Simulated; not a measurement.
## Molecular dynamics of GeSbH3O (part 1 of 3)

The run: molecular dynamics of GeSbH3O. Method and program: UKS PBE-D4/def2-SVP.

It belongs to a series of runs on one base structure; here: dynamics from the highest image of the converged band. Figures and captions count atoms from 1; the log counts them from 0 in places.

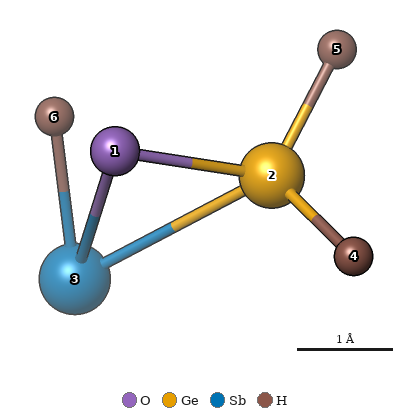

*The input geometry (ball-and-stick view, seen at a tilt; atoms are numbered from 1 in the order of the input). Sticks mark near contacts.*

Bond lengths as drawn: Ge–H 1.55 Å, Ge–O 1.86 Å, Ge–Sb 2.57 Å, H–Sb 1.83 Å and O–Sb 2.35 Å.

The input:
```yaml
crystal:
  periodic: [false, false, false]
  atoms:
    - { symbol: O, position_ang: [1.055991, -0.652058, 0.205512] }
    - { symbol: Ge, position_ang: [-0.464781, 0.079508, -0.577803] }
    - { symbol: Sb, position_ang: [-0.412299, -0.176812, 1.980844] }
    - { symbol: H, position_ang: [-1.129099, -1.044668, -1.413069] }
    - { symbol: H, position_ang: [-0.174752, 1.363597, -1.400552] }
    - { symbol: H, position_ang: [1.124939, 0.430433, 1.205068] }
magnetization:
  spin_polarized: true
basis:
  gaussian: { orbitals: def2-SVP }
hamiltonian:
  xc: pbe
  dispersion: d4
md:
  timestep: 0.5
  n_steps: 200
  ensemble: nve
  temperature: 100.0
  initial_velocities: maxwell_boltzmann
  seed: 9122
```

Hardware: 2 threads of AMD EPYC (Zen 5), 16 GiB of memory available, shared host.

Launch command:
```bash
dft run input.yaml --threads 2 --pin off --max-ram 3072MiB --backend cpu --events-out ev --progress --plain --runs-dir out
```

Output:
```
Engine: dft, x86_64-unknown-linux-gnu
Functional definition: PBE
  parameter kappa = 0.804
  parameter beta = 0.06672455060314922
  exchange = pbe_x(kappa = kappa, mu = beta*pi^2/3)
  correlation = pbe_c(beta = beta)
984 factors; their error is unknown
mean field evaluation 1: about -65119.0680 eV, gradient 5.0e1 eV
mean field evaluation 2: about -64920.2549 eV, gradient 1.4e2 eV
mean field evaluation 4: about -65128.7470 eV, gradient 1.8e1 eV
mean field evaluation 8: about -65130.1649 eV, gradient 2.9e-1 eV
mean field evaluation 16: about -65130.1202 eV, gradient 6.8e-5 eV
mean field -65130.12019144 eV, -2393.4877702543 hartree, gradient 3.7e-6 eV, S^2 0.000000; 2 other end points of the search recorded, 0 dependent functions left out
the calculation of the forces begins
reference -65130.12022322 eV, -2393.4877714222 hartree; 33, 33 occupied and 54, 54 virtual orbitals, 984 factors
md step     0: t =     0.00 fs  T =   100.0 K  F+E_penalty+E_count = -65130.26131264 eV  E_kin = 0.051704 eV  conserved = -65130.20960864 eV  (63 SCF iters)
these checks for a lower state are left out or cut short: starts, cluster_reference, orbital_swaps, neighbouring_geometries, increment
984 factors; their error is unknown
mean field evaluation 32: about -65130.1644 eV, gradient 3.3e-1 eV
mean field -65130.11979563 eV, -2393.4877557085 hartree, gradient 3.8e-6 eV, S^2 0.000000; 0 other end points of the search recorded, 0 dependent functions left out
the calculation of the forces begins
reference -65130.11982741 eV, -2393.4877568766 hartree; 33, 33 occupied and 54, 54 virtual orbitals, 984 factors
md step     1: t =     0.50 fs  T =    99.0 K  F+E_penalty+E_count = -65130.26081963 eV  E_kin = 0.051212 eV  conserved = -65130.20960744 eV  (40 SCF iters)
[... from here on the SCF iterations and repeated set-up lines of each step are left out, up to the last step ...]
md step     2: t =     1.00 fs  T =    96.4 K  F+E_penalty+E_count = -65130.25946825 eV  E_kin = 0.049867 eV  conserved = -65130.20960152 eV  (40 SCF iters)
md step     3: t =     1.50 fs  T =    92.4 K  F+E_penalty+E_count = -65130.25735863 eV  E_kin = 0.047767 eV  conserved = -65130.20959123 eV  (40 SCF iters)
md step     4: t =     2.00 fs  T =    87.2 K  F+E_penalty+E_count = -65130.25465962 eV  E_kin = 0.045082 eV  conserved = -65130.20957729 eV  (40 SCF iters)
md step     5: t =     2.50 fs  T =    81.3 K  F+E_penalty+E_count = -65130.25159568 eV  E_kin = 0.042034 eV  conserved = -65130.20956119 eV  (40 SCF iters)
md step     6: t =     3.00 fs  T =    75.2 K  F+E_penalty+E_count = -65130.24842575 eV  E_kin = 0.038882 eV  conserved = -65130.20954421 eV  (39 SCF iters)
md step     7: t =     3.50 fs  T =    69.4 K  F+E_penalty+E_count = -65130.24541930 eV  E_kin = 0.035891 eV  conserved = -65130.20952845 eV  (32 SCF iters)
md step     8: t =     4.00 fs  T =    64.4 K  F+E_penalty+E_count = -65130.24282807 eV  E_kin = 0.033313 eV  conserved = -65130.20951533 eV  (32 SCF iters)
md step     9: t =     4.50 fs  T =    60.6 K  F+E_penalty+E_count = -65130.24086161 eV  E_kin = 0.031356 eV  conserved = -65130.20950610 eV  (32 SCF iters)
md step    10: t =     5.00 fs  T =    58.3 K  F+E_penalty+E_count = -65130.23966731 eV  E_kin = 0.030166 eV  conserved = -65130.20950149 eV  (31 SCF iters)
md step    11: t =     5.50 fs  T =    57.7 K  F+E_penalty+E_count = -65130.23931909 eV  E_kin = 0.029817 eV  conserved = -65130.20950161 eV  (31 SCF iters)
md step    12: t =     6.00 fs  T =    58.6 K  F+E_penalty+E_count = -65130.23981657 eV  E_kin = 0.030311 eV  conserved = -65130.20950577 eV  (31 SCF iters)
md step    13: t =     6.50 fs  T =    61.1 K  F+E_penalty+E_count = -65130.24109526 eV  E_kin = 0.031583 eV  conserved = -65130.20951274 eV  (31 SCF iters)
md step    14: t =     7.00 fs  T =    64.8 K  F+E_penalty+E_count = -65130.24304604 eV  E_kin = 0.033525 eV  conserved = -65130.20952087 eV  (31 SCF iters)
md step    15: t =     7.50 fs  T =    69.7 K  F+E_penalty+E_count = -65130.24554156 eV  E_kin = 0.036013 eV  conserved = -65130.20952831 eV  (31 SCF iters)
md step    16: t =     8.00 fs  T =    75.3 K  F+E_penalty+E_count = -65130.24846545 eV  E_kin = 0.038932 eV  conserved = -65130.20953308 eV  (36 SCF iters)
md step    17: t =     8.50 fs  T =    81.6 K  F+E_penalty+E_count = -65130.25174179 eV  E_kin = 0.042208 eV  conserved = -65130.20953416 eV  (36 SCF iters)
md step    18: t =     9.00 fs  T =    88.6 K  F+E_penalty+E_count = -65130.25535804 eV  E_kin = 0.045828 eV  conserved = -65130.20953020 eV  (36 SCF iters)
md step    19: t =     9.50 fs  T =    96.4 K  F+E_penalty+E_count = -65130.25938352 eV  E_kin = 0.049863 eV  conserved = -65130.20952066 eV  (36 SCF iters)
md step    20: t =    10.00 fs  T =   105.4 K  F+E_penalty+E_count = -65130.26397813 eV  E_kin = 0.054473 eV  conserved = -65130.20950536 eV  (36 SCF iters)
md step    21: t =    10.50 fs  T =   115.9 K  F+E_penalty+E_count = -65130.26939378 eV  E_kin = 0.059909 eV  conserved = -65130.20948515 eV  (36 SCF iters)
md step    22: t =    11.00 fs  T =   128.6 K  F+E_penalty+E_count = -65130.27596590 eV  E_kin = 0.066505 eV  conserved = -65130.20946055 eV  (36 SCF iters)
md step    23: t =    11.50 fs  T =   144.4 K  F+E_penalty+E_count = -65130.28410129 eV  E_kin = 0.074668 eV  conserved = -65130.20943292 eV  (36 SCF iters)
md step    24: t =    12.00 fs  T =   164.1 K  F+E_penalty+E_count = -65130.29425901 eV  E_kin = 0.084855 eV  conserved = -65130.20940378 eV  (35 SCF iters)
md step    25: t =    12.50 fs  T =   188.7 K  F+E_penalty+E_count = -65130.30692873 eV  E_kin = 0.097554 eV  conserved = -65130.20937457 eV  (34 SCF iters)
md step    26: t =    13.00 fs  T =   219.1 K  F+E_penalty+E_count = -65130.32260775 eV  E_kin = 0.113261 eV  conserved = -65130.20934692 eV  (35 SCF iters)
md step    27: t =    13.50 fs  T =   256.2 K  F+E_penalty+E_count = -65130.34177654 eV  E_kin = 0.132454 eV  conserved = -65130.20932247 eV  (34 SCF iters)
md step    28: t =    14.00 fs  T =   300.9 K  F+E_penalty+E_count = -65130.36487428 eV  E_kin = 0.155571 eV  conserved = -65130.20930282 eV  (34 SCF iters)
md step    29: t =    14.50 fs  T =   353.9 K  F+E_penalty+E_count = -65130.39227449 eV  E_kin = 0.182985 eV  conserved = -65130.20928955 eV  (35 SCF iters)
md step    30: t =    15.00 fs  T =   415.8 K  F+E_penalty+E_count = -65130.42426130 eV  E_kin = 0.214977 eV  conserved = -65130.20928440 eV  (35 SCF iters)
md step    31: t =    15.50 fs  T =   486.8 K  F+E_penalty+E_count = -65130.46100590 eV  E_kin = 0.251718 eV  conserved = -65130.20928836 eV  (35 SCF iters)
md step    32: t =    16.00 fs  T =   567.2 K  F+E_penalty+E_count = -65130.50254717 eV  E_kin = 0.293245 eV  conserved = -65130.20930234 eV  (35 SCF iters, 3 dispersion substeps)
md step    33: t =    16.50 fs  T =   656.5 K  F+E_penalty+E_count = -65130.54877629 eV  E_kin = 0.339449 eV  conserved = -65130.20932725 eV  (35 SCF iters, 3 dispersion substeps)
md step    34: t =    17.00 fs  T =   754.4 K  F+E_penalty+E_count = -65130.59942875 eV  E_kin = 0.390066 eV  conserved = -65130.20936259 eV  (34 SCF iters, 3 dispersion substeps)
md step    35: t =    17.50 fs  T =   860.1 K  F+E_penalty+E_count = -65130.65408975 eV  E_kin = 0.444683 eV  conserved = -65130.20940667 eV  (57 SCF iters, 3 dispersion substeps)
md step    36: t =    18.00 fs  T =   972.4 K  F+E_penalty+E_count = -65130.71221428 eV  E_kin = 0.502757 eV  conserved = -65130.20945721 eV  (35 SCF iters, 3 dispersion substeps)
md step    37: t =    18.50 fs  T =  1090.1 K  F+E_penalty+E_count = -65130.77315767 eV  E_kin = 0.563646 eV  conserved = -65130.20951124 eV  (34 SCF iters, 3 dispersion substeps)
md step    38: t =    19.00 fs  T =  1212.0 K  F+E_penalty+E_count = -65130.83621215 eV  E_kin = 0.626646 eV  conserved = -65130.20956651 eV  (33 SCF iters, 3 dispersion substeps)
md step    39: t =    19.50 fs  T =  1336.5 K  F+E_penalty+E_count = -65130.90063776 eV  E_kin = 0.691016 eV  conserved = -65130.20962177 eV  (33 SCF iters, 3 dispersion substeps)
md step    40: t =    20.00 fs  T =  1462.2 K  F+E_penalty+E_count = -65130.96567853 eV  E_kin = 0.756000 eV  conserved = -65130.20967815 eV  (33 SCF iters, 3 dispersion substeps)
md step    41: t =    20.50 fs  T =  1587.5 K  F+E_penalty+E_count = -65131.03054912 eV  E_kin = 0.820810 eV  conserved = -65130.20973885 eV  (31 SCF iters, 3 dispersion substeps)
md step    42: t =    21.00 fs  T =  1710.9 K  F+E_penalty+E_count = -65131.09440097 eV  E_kin = 0.884595 eV  conserved = -65130.20980571 eV  (31 SCF iters, 3 dispersion substeps)
md step    43: t =    21.50 fs  T =  1830.5 K  F+E_penalty+E_count = -65131.15630019 eV  E_kin = 0.946422 eV  conserved = -65130.20987848 eV  (29 SCF iters, 3 dispersion substeps)
md step    44: t =    22.00 fs  T =  1944.3 K  F+E_penalty+E_count = -65131.21522124 eV  E_kin = 1.005261 eV  conserved = -65130.20996013 eV  (29 SCF iters, 3 dispersion substeps)
md step    45: t =    22.50 fs  T =  2050.1 K  F+E_penalty+E_count = -65131.27003085 eV  E_kin = 1.059981 eV  conserved = -65130.21005000 eV  (32 SCF iters, 3 dispersion substeps)
md step    46: t =    23.00 fs  T =  2145.6 K  F+E_penalty+E_count = -65131.31951351 eV  E_kin = 1.109372 eV  conserved = -65130.21014158 eV  (29 SCF iters, 3 dispersion substeps)
md step    47: t =    23.50 fs  T =  2228.5 K  F+E_penalty+E_count = -65131.36246277 eV  E_kin = 1.152236 eV  conserved = -65130.21022667 eV  (30 SCF iters, 3 dispersion substeps)
md step    48: t =    24.00 fs  T =  2296.7 K  F+E_penalty+E_count = -65131.39780103 eV  E_kin = 1.187505 eV  conserved = -65130.21029585 eV  (30 SCF iters, 3 dispersion substeps)
md step    49: t =    24.50 fs  T =  2348.7 K  F+E_penalty+E_count = -65131.42470460 eV  E_kin = 1.214363 eV  conserved = -65130.21034202 eV  (30 SCF iters, 3 dispersion substeps)
md step    50: t =    25.00 fs  T =  2383.4 K  F+E_penalty+E_count = -65131.44269409 eV  E_kin = 1.232330 eV  conserved = -65130.21036399 eV  (29 SCF iters, 3 dispersion substeps)
md step    51: t =    25.50 fs  T =  2400.8 K  F+E_penalty+E_count = -65131.45166161 eV  E_kin = 1.241302 eV  conserved = -65130.21035977 eV  (30 SCF iters, 3 dispersion substeps)
md step    52: t =    26.00 fs  T =  2401.3 K  F+E_penalty+E_count = -65131.45187681 eV  E_kin = 1.241546 eV  conserved = -65130.21033129 eV  (30 SCF iters, 3 dispersion substeps)
md step    53: t =    26.50 fs  T =  2386.0 K  F+E_penalty+E_count = -65131.44395145 eV  E_kin = 1.233668 eV  conserved = -65130.21028367 eV  (30 SCF iters, 3 dispersion substeps)
md step    54: t =    27.00 fs  T =  2356.8 K  F+E_penalty+E_count = -65131.42876403 eV  E_kin = 1.218542 eV  conserved = -65130.21022206 eV  (30 SCF iters, 3 dispersion substeps)
md step    55: t =    27.50 fs  T =  2315.5 K  F+E_penalty+E_count = -65131.40737641 eV  E_kin = 1.197223 eV  conserved = -65130.21015310 eV  (30 SCF iters, 3 dispersion substeps)
md step    56: t =    28.00 fs  T =  2264.5 K  F+E_penalty+E_count = -65131.38094074 eV  E_kin = 1.170859 eV  conserved = -65130.21008167 eV  (30 SCF iters, 3 dispersion substeps)
md step    57: t =    28.50 fs  T =  2206.0 K  F+E_penalty+E_count = -65131.35061984 eV  E_kin = 1.140608 eV  conserved = -65130.21001186 eV  (30 SCF iters, 3 dispersion substeps)
md step    58: t =    29.00 fs  T =  2142.2 K  F+E_penalty+E_count = -65131.31752923 eV  E_kin = 1.107583 eV  conserved = -65130.20994656 eV  (30 SCF iters, 3 dispersion substeps)
md step    59: t =    29.50 fs  T =  2074.9 K  F+E_penalty+E_count = -65131.28269652 eV  E_kin = 1.072809 eV  conserved = -65130.20988765 eV  (32 SCF iters, 3 dispersion substeps)
md step    60: t =    30.00 fs  T =  2006.0 K  F+E_penalty+E_count = -65131.24703345 eV  E_kin = 1.037197 eV  conserved = -65130.20983653 eV  (32 SCF iters, 3 dispersion substeps)
md step    61: t =    30.50 fs  T =  1937.0 K  F+E_penalty+E_count = -65131.21131903 eV  E_kin = 1.001525 eV  conserved = -65130.20979356 eV  (32 SCF iters, 3 dispersion substeps)
md step    62: t =    31.00 fs  T =  1869.2 K  F+E_penalty+E_count = -65131.17619461 eV  E_kin = 0.966436 eV  conserved = -65130.20975871 eV  (32 SCF iters, 3 dispersion substeps)
md step    63: t =    31.50 fs  T =  1803.4 K  F+E_penalty+E_count = -65131.14216619 eV  E_kin = 0.932435 eV  conserved = -65130.20973160 eV  (32 SCF iters, 3 dispersion substeps)
md step    64: t =    32.00 fs  T =  1740.5 K  F+E_penalty+E_count = -65131.10961163 eV  E_kin = 0.899900 eV  conserved = -65130.20971172 eV  (32 SCF iters, 3 dispersion substeps)
md step    65: t =    32.50 fs  T =  1680.9 K  F+E_penalty+E_count = -65131.07878985 eV  E_kin = 0.869091 eV  conserved = -65130.20969864 eV  (33 SCF iters, 3 dispersion substeps)
md step    66: t =    33.00 fs  T =  1624.9 K  F+E_penalty+E_count = -65131.04984895 eV  E_kin = 0.840157 eV  conserved = -65130.20969196 eV  (32 SCF iters, 3 dispersion substeps)
md step    67: t =    33.50 fs  T =  1572.7 K  F+E_penalty+E_count = -65131.02283293 eV  E_kin = 0.813141 eV  conserved = -65130.20969148 eV  (32 SCF iters, 3 dispersion substeps)
md step    68: t =    34.00 fs  T =  1524.0 K  F+E_penalty+E_count = -65130.99768651 eV  E_kin = 0.787990 eV  conserved = -65130.20969696 eV  (32 SCF iters, 3 dispersion substeps)
md step    69: t =    34.50 fs  T =  1478.7 K  F+E_penalty+E_count = -65130.97425811 eV  E_kin = 0.764550 eV  conserved = -65130.20970855 eV  (33 SCF iters, 3 dispersion substeps)
md step    70: t =    35.00 fs  T =  1436.2 K  F+E_penalty+E_count = -65130.95230013 eV  E_kin = 0.742574 eV  conserved = -65130.20972613 eV  (32 SCF iters, 3 dispersion substeps)
md step    71: t =    35.50 fs  T =  1395.9 K  F+E_penalty+E_count = -65130.93147111 eV  E_kin = 0.721722 eV  conserved = -65130.20974925 eV  (33 SCF iters, 3 dispersion substeps)
md step    72: t =    36.00 fs  T =  1356.9 K  F+E_penalty+E_count = -65130.91134014 eV  E_kin = 0.701563 eV  conserved = -65130.20977721 eV  (35 SCF iters, 3 dispersion substeps)
md step    73: t =    36.50 fs  T =  1318.2 K  F+E_penalty+E_count = -65130.89139425 eV  E_kin = 0.681584 eV  conserved = -65130.20981001 eV  (33 SCF iters, 3 dispersion substeps)
md step    74: t =    37.00 fs  T =  1278.8 K  F+E_penalty+E_count = -65130.87105144 eV  E_kin = 0.661206 eV  conserved = -65130.20984498 eV  (33 SCF iters, 3 dispersion substeps)
md step    75: t =    37.50 fs  T =  1237.5 K  F+E_penalty+E_count = -65130.84969642 eV  E_kin = 0.639817 eV  conserved = -65130.20987914 eV  (30 SCF iters, 3 dispersion substeps)
md step    76: t =    38.00 fs  T =  1193.0 K  F+E_penalty+E_count = -65130.82672788 eV  E_kin = 0.616819 eV  conserved = -65130.20990932 eV  (31 SCF iters, 3 dispersion substeps)
md step    77: t =    38.50 fs  T =  1144.4 K  F+E_penalty+E_count = -65130.80161596 eV  E_kin = 0.591685 eV  conserved = -65130.20993060 eV  (29 SCF iters, 3 dispersion substeps)
md step    78: t =    39.00 fs  T =  1090.9 K  F+E_penalty+E_count = -65130.77397962 eV  E_kin = 0.564043 eV  conserved = -65130.20993711 eV  (30 SCF iters, 3 dispersion substeps)
md step    79: t =    39.50 fs  T =  1032.3 K  F+E_penalty+E_count = -65130.74367768 eV  E_kin = 0.533755 eV  conserved = -65130.20992302 eV  (30 SCF iters, 3 dispersion substeps)
md step    80: t =    40.00 fs  T =   969.0 K  F+E_penalty+E_count = -65130.71089761 eV  E_kin = 0.501014 eV  conserved = -65130.20988336 eV  (32 SCF iters, 3 dispersion substeps)
md step    81: t =    40.50 fs  T =   902.1 K  F+E_penalty+E_count = -65130.67622742 eV  E_kin = 0.466411 eV  conserved = -65130.20981619 eV  (33 SCF iters, 3 dispersion substeps)
md step    82: t =    41.00 fs  T =   833.5 K  F+E_penalty+E_count = -65130.64068947 eV  E_kin = 0.430967 eV  conserved = -65130.20972266 eV  (33 SCF iters, 3 dispersion substeps)
md step    83: t =    41.50 fs  T =   766.1 K  F+E_penalty+E_count = -65130.60571972 eV  E_kin = 0.396111 eV  conserved = -65130.20960862 eV  (33 SCF iters, 3 dispersion substeps)
md step    84: t =    42.00 fs  T =   703.2 K  F+E_penalty+E_count = -65130.57307274 eV  E_kin = 0.363588 eV  conserved = -65130.20948493 eV  (33 SCF iters, 3 dispersion substeps)
md step    85: t =    42.50 fs  T =   648.5 K  F+E_penalty+E_count = -65130.54464925 eV  E_kin = 0.335282 eV  conserved = -65130.20936693 eV  (33 SCF iters, 3 dispersion substeps)
md step    86: t =    43.00 fs  T =   605.3 K  F+E_penalty+E_count = -65130.52226058 eV  E_kin = 0.312989 eV  conserved = -65130.20927141 eV  (33 SCF iters, 3 dispersion substeps)
md step    87: t =    43.50 fs  T =   576.7 K  F+E_penalty+E_count = -65130.50737151 eV  E_kin = 0.298158 eV  conserved = -65130.20921304 eV  (32 SCF iters, 3 dispersion substeps)
md step    88: t =    44.00 fs  T =   564.1 K  F+E_penalty+E_count = -65130.50087613 eV  E_kin = 0.291675 eV  conserved = -65130.20920078 eV  (32 SCF iters, 3 dispersion substeps)
md step    89: t =    44.50 fs  T =   568.1 K  F+E_penalty+E_count = -65130.50295962 eV  E_kin = 0.293724 eV  conserved = -65130.20923552 eV  (33 SCF iters, 3 dispersion substeps)
```

The PBE-D4/def2-SVP dynamics run behind this (6 atoms in its input) needed 2.6 min (wall time) on 2 threads of AMD EPYC 9R45 (Zen 5). The machine was shared with other jobs. The program was a development build.
